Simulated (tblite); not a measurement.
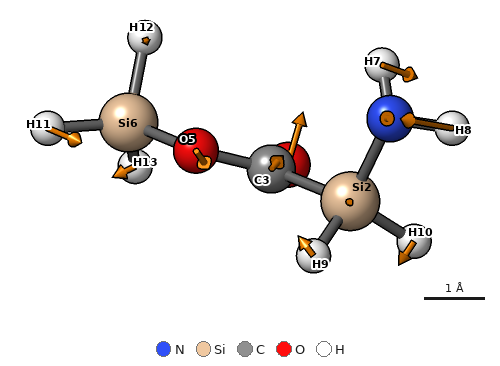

A relaxation of CH₇NO₂Si₂. The starting structure is drawn; orange arrows show the displacements, magnified 2 times. The two geometries are superimposed by the best rigid fit.

The picture is a ball-and-stick view, seen from a free direction.

All numbers below come from GFN2-xTB geometry optimisation, gas phase (tblite). 

> Describe the change and its energy.

The largest move after the best rigid fit is that of an H atom, 0.68 Å. By element the largest moves are H 0.68 Å, O 0.48 Å, C 0.23 Å, N 0.19 Å, Si 0.06 Å. Some distances before and after: C–O 1.400 → 1.331 Å, O–Si 1.730 → 1.662 Å, N–Si 1.777 → 1.720 Å, H–N 1.062 → 1.008 Å. Among the angles between lasting bonds that change: Si–N–H 106.4° → 119.4°, O–Si–H 109.4° → 98.3°, N–Si–H 109.0° → 116.8°. Among other motions, groups turn about N–Si by about 30°, C–Si by about 25°, O–Si by about 20°. Over 82 geometry steps the energy falls by 14.3 kcal/mol.

Time and hardware: the GFN2-xTB geometry optimisation behind this (13 atoms in its input) took 0.75 s on one thread of Arm Neoverse N1, with a peak memory of 0.18 GiB. The host was shared with other jobs.
